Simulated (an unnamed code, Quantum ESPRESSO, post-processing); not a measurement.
# Ballistic transmission: 5 layers of LiF(001) between Ag(100) leads, part 4 of 4

Aim: the zero-bias transmission with pwcond for this junction: 5 layers of LiF(001) between Ag(100) leads.

Quantum ESPRESSO 7.5; plane-wave DFT, PBE, GBRV ultrasoft pseudopotentials; cross-check by the unnamed code with PAW datasets.

So far. Step 2 (Self-consistent run): The run needed 48 iterations to bring the estimated error under 1e-07 Ry; the largest force on any atom, held or free, is 0.41 eV/Å. Step 3 (The open system): At no point does T exceed the number of channels.

**5. The same in the unnamed code**

As a check, the same structure is run in the unnamed code.

Level of this step: plane-wave DFT, PBE, unnamed-code PAW (unnamed code).

input.yaml

```yaml
crystal:
  lattice:
    - [2.9344931419, 0.0, 0.0]
    - [0.0, 2.9344931419, 0.0]
    - [0.0, 0.0, 46.4]
  atoms:
    - { symbol: Ag, position: [0.0, 0.0, 0.0] }
    - { symbol: Ag, position: [0.5, 0.5, 0.0447198276] }
    - { symbol: Ag, position: [0.0, 0.0, 0.0894396552] }
    - { symbol: Ag, position: [0.5, 0.5, 0.1341594828] }
    - { symbol: Ag, position: [0.0, 0.0, 0.1788793103] }
    - { symbol: Ag, position: [0.5, 0.5, 0.2235991379] }
    - { symbol: Ag, position: [0.0, 0.0, 0.2683189655] }
    - { symbol: Ag, position: [0.5, 0.5, 0.3130387931] }
    - { symbol: F, position: [0.5, 0.5, 0.3690732759] }
    - { symbol: Li, position: [0.0, 0.0, 0.3690732759] }
    - { symbol: F, position: [0.0, 0.0, 0.4121767241] }
    - { symbol: Li, position: [0.5, 0.5, 0.4121767241] }
    - { symbol: F, position: [0.5, 0.5, 0.4552801724] }
    - { symbol: Li, position: [0.0, 0.0, 0.4552801724] }
    - { symbol: F, position: [0.0, 0.0, 0.4983836207] }
    - { symbol: Li, position: [0.5, 0.5, 0.4983836207] }
    - { symbol: F, position: [0.5, 0.5, 0.541487069] }
    - { symbol: Li, position: [0.0, 0.0, 0.541487069] }
    - { symbol: Ag, position: [0.5, 0.5, 0.5975215517] }
    - { symbol: Ag, position: [0.0, 0.0, 0.6422413793] }
    - { symbol: Ag, position: [0.5, 0.5, 0.6869612069] }
    - { symbol: Ag, position: [0.0, 0.0, 0.7316810345] }
    - { symbol: Ag, position: [0.5, 0.5, 0.7764008621] }
    - { symbol: Ag, position: [0.0, 0.0, 0.8211206897] }
    - { symbol: Ag, position: [0.5, 0.5, 0.8658405172] }
    - { symbol: Ag, position: [0.0, 0.0, 0.9105603448] }
    - { symbol: Ag, position: [0.5, 0.5, 0.9552801724] }
kpoints:
  mp_grid: { grid: [8, 8, 1] }
hamiltonian:
  xc: pbe
scf:
  occupations: { method: fermi_dirac, width: 0.1 }
  convergence: { dr2_threshold: 1.0e-08 }
output:
  transmission: { leads: [[0, 2]], e_range: [-0.4, 0.4], de: 0.4, kmesh: [12, 12] }
  write_potential: true
  write_density: true
  volumetric_format: npy
```

Run with:

```bash
> dft run input.yaml --threads 4 --pin off --max-ram 8192MiB --backend cpu --events-out ev --progress --plain --runs-dir out
```

Numbers of over 12 decimals in the logs are rounded to 6 here.

The program printed:

```text
Engine: dft, x86_64-unknown-linux-gnu
Pseudopotentials: kind: paw
Pseudopotential: Ag, paw, valence charge 19, recommended cutoff 420 eV (normal), Ag.paw
Pseudopotential: F, paw, valence charge 7, recommended cutoff 420 eV (normal), F.paw
Pseudopotential: Li, paw, valence charge 3, recommended cutoff 420 eV (normal), Li.paw
Functional definition: PBE
  parameter kappa = 0.804
  parameter beta = 0.066725
  exchange = pbe_x(kappa = kappa, mu = beta*pi^2/3)
  correlation = pbe_c(beta = beta)
Crystal: 27 atoms, lattice volume = 399.562 Å³
Basis set: ecut = 420 eV, 7655 PW (Γ)
Bands: 224, of which v1, the nominal top of the filled ones, is band 187 counted from 1 (186 counted from 0)
Symmetry: 16 space group operations
Space group: P4/mmm (ITA 123), of the structure as read, at distance tolerance 7.4e-5 Å
k-points: 15 of 64
Non-local potential: Ag, projectors of the file, l = 0: 3, l = 1: 2, l = 2: 2, l = 3: 1
Non-local potential: F, projectors of the file, l = 0: 2, l = 1: 2, l = 2: 1
Non-local potential: Li, projectors of the file, l = 0: 3, l = 1: 2, l = 2: 1
PAW form: soft (Blöchl's): semilocal exchange-correlation on the pseudo side does not see the compensation charge
PAW one-centre angular grid: Ag, 590 points (default); XC on 64 Gauss nodes
PAW one-centre angular grid: F, 110 points (default); XC on 64 Gauss nodes
PAW one-centre angular grid: Li, 110 points (default); XC on 64 Gauss nodes
Initial density: superposition of atomic densities (neutral atoms: chi_scale 0, normalization atom), corrected by the library's trained network
Initial wavefunctions: pseudopotential atomic-orbital guess
Functional: x = pbe(κ = 0.804, μ = 0.219515), c = pbe(β = 0.066725)
SCF iter   1: F=—  HF=-134118.926081 eV  |F-HF|=—  |Δ(HF+E_count)|=         —  Δρ=2.05e-3  dr2=1.47e0  ethr=1.77e-3  ⟨swp⟩=4.9  Hψ=10306  notcnv=0  defer=235
preconditioner: auto → LDOS  [metal: Δε(μ)=0.109 eV  Ē_g=11.523 eV  σ=0.100 eV  W_gap=0.27  n_scr=138 (ndim 8)  ℏωp=28.0 eV  f_vac=0.025  D(μ)=5.04/eV (n_scr^D=22)  β→1.0]
SCF iter   2: F=—  HF=-134118.915831 eV  |F-HF|=—  |Δ(HF+E_count)|=   1.02e-2  Δρ=2.06e-3  dr2=1.69e-2  ethr=3.94e-4  ⟨swp⟩=1.3  Hψ=3893  notcnv=0  defer=270
SCF iter   3: F=—  HF=-134118.912860 eV  |F-HF|=—  |Δ(HF+E_count)|=   2.97e-3  Δρ=1.22e-3  dr2=3.83e-3  ethr=4.53e-6  ⟨swp⟩=2.3  Hψ=4777  notcnv=0  defer=270
SCF iter   4: F=—  HF=-134118.911707 eV  |F-HF|=—  |Δ(HF+E_count)|=   1.15e-3  Δρ=1.97e-4  dr2=1.38e-4  ethr=1.03e-6  ⟨swp⟩=2.0  Hψ=4864  notcnv=0  defer=254
SCF iter   5: F=—  HF=-134118.911678 eV  |F-HF|=—  |Δ(HF+E_count)|=   2.85e-5  Δρ=6.20e-5  dr2=1.32e-5  ethr=3.69e-8  ⟨swp⟩=2.0  Hψ=3991  notcnv=0  defer=254
SCF iter   6: F=—  HF=-134118.911338 eV  |F-HF|=—  |Δ(HF+E_count)|=   3.41e-4  Δρ=2.50e-5  dr2=2.30e-6  ethr=3.53e-9  ⟨swp⟩=2.0  Hψ=4602  notcnv=0  defer=254
SCF iter   7: F=—  HF=-134118.911338 eV  |F-HF|=—  |Δ(HF+E_count)|=   5.64e-7  Δρ=8.57e-6  dr2=3.57e-7  ethr=6.15e-10  ⟨swp⟩=2.0  Hψ=4679  notcnv=0  defer=254
SCF iter   8: F=—  HF=-134118.911338 eV  |F-HF|=—  |Δ(HF+E_count)|=   6.24e-8  Δρ=3.64e-6  dr2=5.03e-8  ethr=9.58e-11  ⟨swp⟩=2.0  Hψ=4697  notcnv=0  defer=254
SCF iter   9: F=-134118.911338 eV  HF=-134118.911338 eV  |F-HF|=1.16e-9  |Δ(HF+E_count)|=   1.19e-8  Δρ=1.09e-6  dr2=3.31e-9  ethr=2.68e-12  ⟨swp⟩=10.5  Hψ=13173  notcnv=0
SCF 1 converged in 9 iterations: F = -134118.911338 eV  dr2 = 3.31e-9
  greatest PAW one-centre occupation: 1.000 electrons in one spin orbital (limit 2), on the Ag atom at site 20 (counted from 0), in its partial waves of l = 0
transmission: 164 of 1624 steps passed
transmission: 328 of 1624 steps passed
[...]
transmission: 1624 of 1624 steps passed
SCF converged after 9 iterations
Free energy (F): -134118.911338 eV
Harris-Foulkes:  -134118.911338 eV  (|F-HF|=1.16e-9)
Internal energy: -134118.738923 eV  (E = F + TS)
E sigma→0 (E₀):  -134118.825131 eV
Entropy (-TS):   -0.172415 eV (-6.386 meV/atom)
Fermi energy:    13.472146 eV
--- Per-component energies (eV) ---
  E_band       = -5380.110769
  E_kinetic    = 10107.043927
  E_local      = -162597.919923  (includes V_loc(G=0)·N_el)
  E_nonlocal   = 1563.525178
  E_hartree    = 78757.749288
  E_xc         = -3596.617330
  E_vxc        = -4574.863702  (∫ρ·V_xc dr)
  E_paw        = -67444.274103  (= ΣΔE_a)
  E_vpaw       = -7393.414757  (= ΣTr[D̂ρ^β])
  E_aug_tail   = 0.016271  (compensation charges beyond the density's cutoff)
  E_ewald      = 9091.737769
  E_smearing   = -0.172415  (= −TS)
  E_closure    = -0.000000  (closes the sum)
  Σ components = -134118.911338   (vs F -134118.911338, Δ=0.00e0)
--- Band table (eV; the first three rows and the last of 15) ---
  k-point 0: bands = [... 183 lower, 10.5875, 10.6675, 10.6675, 10.7168, 10.7168, 10.9412, 11.5795, 12.2816, ... 33 higher]
  k-point 1: bands = [... 183 lower, 10.5984, 10.6325, 10.6537, 10.6639, 11.0364, 11.5746, 12.1971, 12.8841, ... 33 higher]
  k-point 2: bands = [... 183 lower, 10.5861, 10.5877, 10.8274, 11.3406, 11.9274, 12.5769, 13.2814, 14.0308, ... 33 higher]
  k-point 14: bands = [... 183 lower, 15.7341, 16.1585, 16.1585, 16.6520, 16.6520, 17.2075, 17.2075, 17.8049, ... 33 higher]
--- Transmission ---
  basis      : 69 plane waves across, 58 finite elements along
  points     : 28, standing for a mesh of 12 x 12
  energies   : 3 from -0.400000 to 0.400000 eV about the Fermi level, 0.400000 eV apart; the leads are filled to 0.000000 eV, and channels, transmission and decay are at 0.000000 eV
  crystal 0  : Ag2, at the sites [0, 2], period 4.1500 Å, over 35.28 Å; its Hamiltonian steps by up to 5.8 meV
    offset         : up to 0.0000 Å between an atom of the period and one for which it stands
    channels       : 9.236111e-1 a spin
    conductance    : none, the energies end too early or step too widely for 300 K: set another output.transmission.e_range or a lower de, or, where they end at an eighth of basis.ecutwfc, a higher one
    slowest decay  : 0.1070 /Å at (0.4167, 0.4167)
  junction   : crystal 0 to crystal 0, -1.74 to 40.51 Å
    transmission   : 1.152433e-7 a spin
    conductance    : none, the energies end too early or step too widely for 300 K: set another output.transmission.e_range or a lower de, or, where they end at an eighth of basis.ecutwfc, a higher one
```

It took 37 s on 4 threads of Intel Xeon Platinum 8259CL at 2.50GHz (Skylake/Cascade Lake), shared host; peak memory 2.2 GiB; 2.3 min of CPU time.

Numbers from this step:

```
free energy                                  : -134118.9113 eV
energy at zero smearing                      : -134118.8251 eV
smearing term TS                             : 0.1724 eV
Fermi energy                                 : 13.47 eV
symmetry operations                          : 16
transmission at the Fermi level, one spin    : 1.15e-7
step of the lead's Hamiltonian over a period : 5.8 meV
```

Per spin; mean over the k mesh across the current. Table of transmission, zone mean by energy, zero at the Fermi level:

```csv
energy (eV),"transmission, zone mean"
-0.400,9.2e-8
0.000,1.2e-7
0.400,1.1e-7
```

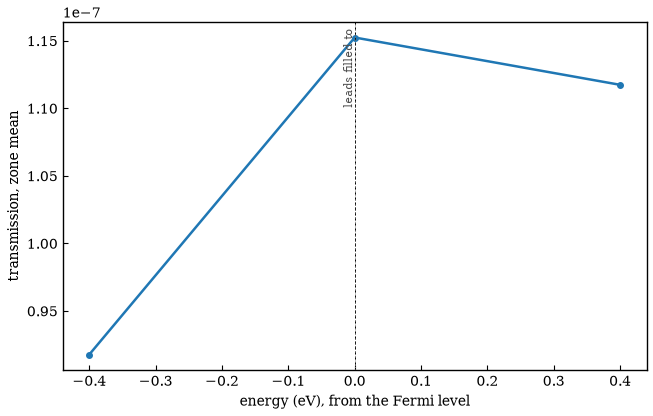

Transmission, zone mean against energy.

Per spin; mean over the k mesh across the current. Table of open channels, zone mean by energy, zero at the Fermi level:

```csv
energy (eV),"open channels, zone mean"
-0.400,0.896
0.000,0.924
0.400,0.951
```

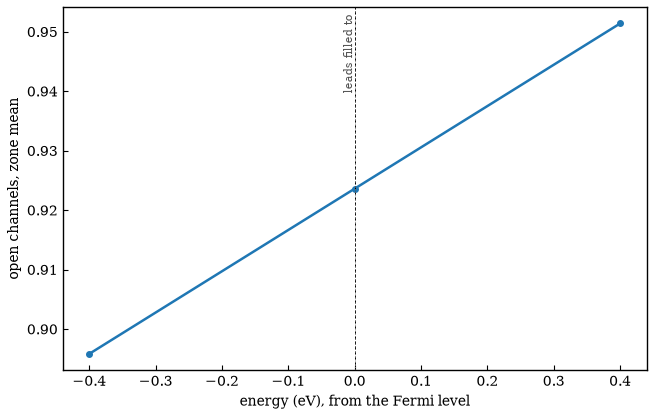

Open channels, zone mean against energy.

The unnamed code finds T = 1.2e-7 against pwcond's 1.2e-7.

**6. All levels side by side**

All levels:

```csv
step,T at the Fermi level (per spin),conductance (G0),r.m.s. T(E) from the first,CPU time of the step (s),peak memory (GiB)
unnamed code,1.15e-7,-,0,137.4,2.245
pwcond,1.18e-7,1.18e-7,5.01e-9,-,-
"pwcond, changed setting",1.18e-7,1.18e-7,4.95e-9,-,-
```

Per spin; mean over the k mesh across the current. Transmission, zone mean against energy, zero at the Fermi level:

```csv
energy (eV),unnamed code,pwcond,"pwcond, changed setting"
-0.400,9.2e-8,9.9e-8,9.9e-8
0.000,1.2e-7,1.2e-7,1.2e-7
0.400,1.1e-7,1.2e-7,1.2e-7
```

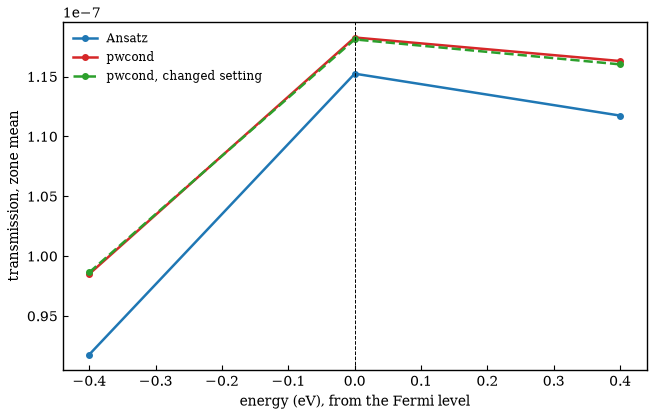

Transmission, zone mean against energy.

**7. A check by hand**

The Landauer sum over the mesh, Σ w T = 0.0556 × 4e-07 + 0.0278 × 6e-07 + 0.0278 × 5e-07 + … = 1.22e-7.

G = 1.18e-07 × 77.48 µS = 9.16e-06 µS a cell. Times the area of 8.611 Å², the resistance-area product is A/G = 9.4e6 fΩ m², the leads' contact resistance included.

Free electrons at 1 an atom (4 atoms in 71.5 Å³) have k_F = 1.183 1/Å and offer A k_F²/4π = 0.96 channels per spin; the lead has 0.92 on this mesh.

**8. Results**

```json
{
  "conductance from T at the Fermi level, a cell (G₀ = 2e²/h)": "1.2e-7 G₀",
  "conductance per area": "1.1e-4 S/μm²",
  "lead channels per spin": "0.92",
  "the same conductance by the unnamed code": "1.2e-7 G₀"
}
```

The junction conducts 1.2e-7 G₀ a cell at the Fermi level (PBE, GBRV ultrasoft). At the Fermi level the junction passes 1.3e-5 % of what the leads offer, the tunnelling regime. At the Fermi level pwcond and the unnamed code differ by 2.6 %, a close match. Points with over 2.5 times the mean carry 57 % of T, so the mean leans on few points, and the mesh was not tested. Over -0.4 to 0.4 eV, T lies between 9.9e-8 and 1.2e-7 per spin. The geometry is as built, not relaxed, and the leads are short. A semilocal barrier gap is too small, so real barriers mostly pass less.

[Logs are printed without paths, hosts, clocks, repeated set-up lines and the standing remarks that a program may print on its own settings, such as how far it seeks lower states.]

[Hosts, paths, dates, database ids (printed as entryN), source tags and the programs' standing remarks are cut or masked in the printed files.]

[Maps of the electrostatic potential energy from the unnamed code leave out the sawtooth potential of an applied field or a dipole correction, so their vacuum need not be flat; planar profiles and work functions include it.]
